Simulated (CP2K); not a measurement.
**PM6 run of C2H3ClFIn (SMILES C=[CH][In]([F])[Cl])**

What is the vertical electron affinity of C2H3ClFIn at PM6? 

The calculation is run with CP2K 2026.2.

3 further runs of the same task are left out: 1 that didn't finish, 2 set aside as unsound or not needed.

**1. The molecule**

C2H3ClFIn: 8 atoms, total charge 0, spin state singlet. As SMILES, `C=[CH][In]([F])[Cl]`. The shape is that of a PBE0-D4/def2-TZVP optimisation. This is one conformer, not always the lowest.

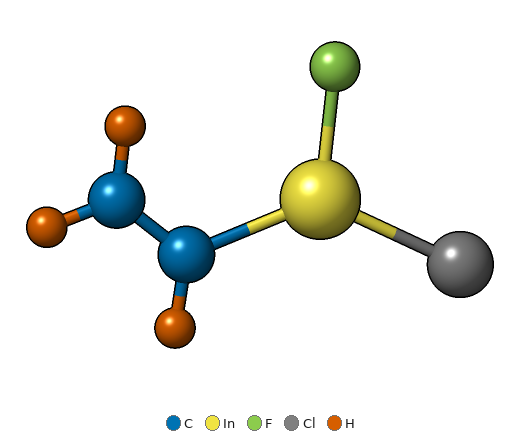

The structure, seen from a chosen angle (carbon blue, indium yellow, fluorine green, chlorine grey, hydrogen orange).

**2. Energy and gradient at PM6**

Input file job.inp:

```
&GLOBAL
 PROJECT_NAME job
 RUN_TYPE ENERGY_FORCE
 PRINT_LEVEL MEDIUM
&END GLOBAL

&FORCE_EVAL
 METHOD QS
 &DFT
  CHARGE 0
  MULTIPLICITY 1
  &QS
   METHOD PM6
   EPS_DEFAULT 1.0E-10
   &SE
    &COULOMB
     CUTOFF [angstrom] 50
     RC_RANGE [angstrom] 0
    &END COULOMB
    &EXCHANGE
     CUTOFF [angstrom] 50
     RC_RANGE [angstrom] 0
    &END EXCHANGE
   &END SE
  &END QS
  &POISSON
   PERIODIC NONE
   POISSON_SOLVER ANALYTIC
  &END POISSON
  # SCF settings
  &SCF
   SCF_GUESS ATOMIC
   EPS_SCF 1.0E-06
   MAX_SCF 40
   &OT ON
    MINIMIZER DIIS
    PRECONDITIONER FULL_SINGLE_INVERSE
   &END OT
   &OUTER_SCF
    EPS_SCF 1.0E-06
    MAX_SCF 10
   &END OUTER_SCF
  &END SCF
  &PRINT
   &MOMENTS
    PERIODIC F
    REFERENCE COM
    MAX_MOMENT 1
   &END MOMENTS
   &MO_CUBES
    NLUMO 1
    NHOMO -1
    WRITE_CUBE F
   &END MO_CUBES
   &HIRSHFELD OFF
   &END HIRSHFELD
  &END PRINT
 &END DFT
 &SUBSYS
  # vacuum box
  &CELL
   ABC [angstrom] 20.3 17.4 20.7
   PERIODIC NONE
  &END CELL
  &COORD
   SCALED T
   C    0.42987438   0.48332471   0.56313527
   C    0.48853941   0.50782471   0.54353623
   In   0.51345567   0.50403736   0.44496618
   F    0.44706158   0.46349138   0.38609179
   Cl   0.60694335   0.53919253   0.38880193
   H    0.41606158   0.48483046   0.61390821
   H    0.39305665   0.46080747   0.53013527
   H    0.52402217   0.52994540   0.57807729
  &END COORD
 &END SUBSYS
 # extra output
 &PRINT
  &FORCES ON
  &END FORCES
 &END PRINT
&END FORCE_EVAL
```

Run with:

```
$ OMP_NUM_THREADS=1 cp2k.psmp -i job.inp > job.out 2>&1
```

Standard output, shortened:

```text
CP2K| version string:                                       CP2K version 2026.2
[...]
 GLOBAL| Method name                                                        CP2K
[...]
 GLOBAL| Run type                                                   ENERGY_FORCE
[...]
                             - Atoms:                                          8
[...]
                             - Spherical basis functions:                     28
[...]
 Number of electrons:                                                         28
[...]
     1 OT DIIS     0.80E-01    0.0     0.28212101       -34.5769182019 -3.46E+01
[...]
    12 OT DIIS     0.80E-01    0.0     0.00000090       -39.1874763820 -2.86E-10
  *** SCF run converged in    12 steps ***
  Core-core repulsion energy [eV]:                           1482.19680247371207
  Core Hamiltonian energy [eV]:                             -1751.73398300105987
  Two-electron integral energy [eV]:                        -1593.61656334587610
  Electronic energy [eV]:                                   -2548.54226467399803
  Total energy [eV]:                                        -1066.34546220028574
  Atomic reference energy [eV]:                              1064.00789150598553
  Heat of formation [kcal/mol]:                               -53.90566507729287
[...]
 SE_DIPOLE| Moment [Debye]          0.37158397      -0.32551179      -3.58146275
 SE_DIPOLE| Derivative [a.u.]       0.00000000       0.00000000       0.00000000
 *** WARNING in qs_scf_post_se.F:140 :: Printing of MO cube files not ***
 *** implemented for Semi-Empirical method.                           ***
 ENERGY| Total FORCE_EVAL ( QS ) energy [hartree]            -39.187476382063018
 FORCES| Atomic forces [hartree/bohr]
 FORCES|   Atom     x               y               z               |f|
 FORCES|      1  5.11801715E-03  1.47403665E-03 -4.41220137E-03   6.91624208E-03
 FORCES|      2 -5.61849214E-03 -1.78942345E-04  1.56840133E-02   1.66609647E-02
 FORCES|      3 -2.98200677E-03 -9.16470512E-05  8.50044615E-03   9.00879283E-03
 FORCES|      4 -6.77288309E-03 -3.75807227E-03 -7.76081698E-03   1.09647313E-02
 FORCES|      5  1.12065661E-02  3.79055757E-03 -5.54222126E-03   1.30641366E-02
 FORCES|      6 -2.98762167E-03 -1.51574744E-03 -2.30500151E-03   4.06649794E-03
 FORCES|      7 -1.68169539E-03 -1.70938709E-04  3.77967984E-03   4.14044672E-03
 FORCES|      8  3.71811584E-03  4.50753599E-04 -7.94389811E-03   8.78254413E-03
 FORCES| Sum     6.10622664E-16  4.96130914E-16  1.04083409E-17
 FORCES| Total atomic force                                       7.86838138E-16
[...]
```

Run time: 2.5 s. Hardware: 1 thread of Intel Xeon Platinum 8259CL at 2.50GHz (Skylake/Cascade Lake), shared host; peak memory 0.19 GiB.

**3. The doublet anion**

Input file molecule.inp:

```
&global
  project molecule
  run_type ENERGY_FORCE
  print_level MEDIUM
&end global
&force_eval
  method QUICKSTEP
  &dft
    charge -1
    multiplicity 2
    spin_polarized T
    &qs
      method PM6
      eps_default 1.0E-10
      &se
        &coulomb
          cutoff [angstrom] 50
          rc_range [angstrom] 0
        &end coulomb
        &exchange
          cutoff [angstrom] 50
          rc_range [angstrom] 0
        &end exchange
      &end se
    &end qs
    &poisson
      periodic NONE
      poisson_solver ANALYTIC
    &end poisson
    &scf
      scf_guess ATOMIC
      eps_scf 1.0E-06
      max_scf 40
      &ot
        minimizer DIIS
        preconditioner FULL_ALL
      &end ot
      &outer_scf
        eps_scf 1.0E-06
        max_scf 5
      &end outer_scf
    &end scf
    &print
      &moments
        periodic F
        reference COM
        max_moment 1
      &end moments
      &mo_cubes
        nlumo 3
        nhomo -1
        write_cube F
      &end mo_cubes
      &hirshfeld OFF
      &end hirshfeld
    &end print
  &end dft
  &subsys
    &cell
      abc 20.3 17.4 20.7
      periodic NONE
    &end cell
    &coord
      SCALED T
      C    0.42987438   0.48332471   0.56313527
      C    0.48853941   0.50782471   0.54353623
      In   0.51345567   0.50403736   0.44496618
      F    0.44706158   0.46349138   0.38609179
      Cl   0.60694335   0.53919253   0.38880193
      H    0.41606158   0.48483046   0.61390821
      H    0.39305665   0.46080747   0.53013527
      H    0.52402217   0.52994540   0.57807729
    &end coord
  &end subsys
  &print
    &forces ON
    &end forces
  &end print
&end force_eval
```

Run with:

```
$ OMP_NUM_THREADS=1 cp2k.psmp -i molecule.inp > molecule.out 2>&1
```

Standard output, shortened:

```text
CP2K| version string:                                       CP2K version 2026.2
[...]
 GLOBAL| Method name                                                        CP2K
[...]
 GLOBAL| Run type                                                   ENERGY_FORCE
[...]
                             - Atoms:                                          8
[...]
                             - Spherical basis functions:                     28
[...]
 Number of electrons:                                                         15
[...]
     1 OT DIIS     0.15E+00    0.1     0.14067621       -34.6096657054 -3.46E+01
[...]
    28 OT DIIS     0.15E+00    0.0     0.00000031       -39.2520770025 -1.27E-08
  *** SCF run converged in    28 steps ***
  Core-core repulsion energy [eV]:                           1482.19680247371207
  Core Hamiltonian energy [eV]:                             -1800.54039839393454
  Two-electron integral energy [eV]:                        -1499.51947712217839
  Electronic energy [eV]:                                   -2550.30013695502385
  Total energy [eV]:                                        -1068.10333448131155
  Atomic reference energy [eV]:                              1064.00789150598553
  Heat of formation [kcal/mol]:                               -94.44316610803672
[...]
 *** WARNING in qs_scf_post_se.F:140 :: Printing of MO cube files not ***
 *** implemented for Semi-Empirical method.                           ***
 ENERGY| Total FORCE_EVAL ( QS ) energy [hartree]            -39.252077002594746
 FORCES| Atomic forces [hartree/bohr]
 FORCES|   Atom     x               y               z               |f|
 FORCES|      1  2.16045239E-03  1.35243241E-03  3.66244997E-03   4.46208110E-03
 FORCES|      2 -1.79259342E-02 -4.13370114E-03  2.51539353E-02   3.11632325E-02
 FORCES|      3 -7.11903915E-03  3.87517529E-04  2.09747170E-02   2.21533212E-02
 FORCES|      4 -2.72026010E-02 -1.26204368E-02 -1.13128698E-02   3.20505530E-02
 FORCES|      5  5.04587372E-02  1.64284996E-02 -2.85895511E-02   6.02772113E-02
 FORCES|      6 -3.25671317E-03 -1.96269154E-03 -5.08070736E-03   6.34601655E-03
 FORCES|      7  8.45279999E-04  9.45193781E-04  4.56943487E-03   4.74211183E-03
 FORCES|      8  2.03981788E-03 -3.96813930E-04 -9.37740884E-03   9.60490057E-03
 FORCES| Sum    -3.33066907E-16 -1.63064007E-16  3.95516953E-16
 FORCES| Total atomic force                                       5.42178102E-16
[...]
```

It took 3.9 s on 1 thread of Intel Xeon Platinum 8259CL at 2.50GHz (Skylake/Cascade Lake), shared host; peak memory 0.18 GiB.

**4. Results**

Level: PM6.

| quantity | value |
| --- | --- |
| singlet C2H3ClFIn: total energy | -39.18748 Eh |
| singlet C2H3ClFIn: dipole moment | 3.62 D |
| singlet C2H3ClFIn: heat of formation at this unrelaxed shape | -53.9 kcal/mol |
| singlet C2H3ClFIn: largest force on an atom | 0.857 eV/Å |
| doublet anion: total energy | -39.25208 Eh |
| doublet anion: heat of formation at this unrelaxed shape | -94.4 kcal/mol |
| doublet anion: largest force on an atom | 3.100 eV/Å |
| vertical electron affinity (to the doublet anion) | 1.758 eV |

**Reading.** At fixed nuclei the extra electron is bound by 1.76 eV (170 kJ/mol). The largest force (singlet C2H3ClFIn) is 0.86 eV/Å: the shape isn't a stationary point for this species at this level. A minimal valence basis can't be trusted even for the sign of an electron affinity.
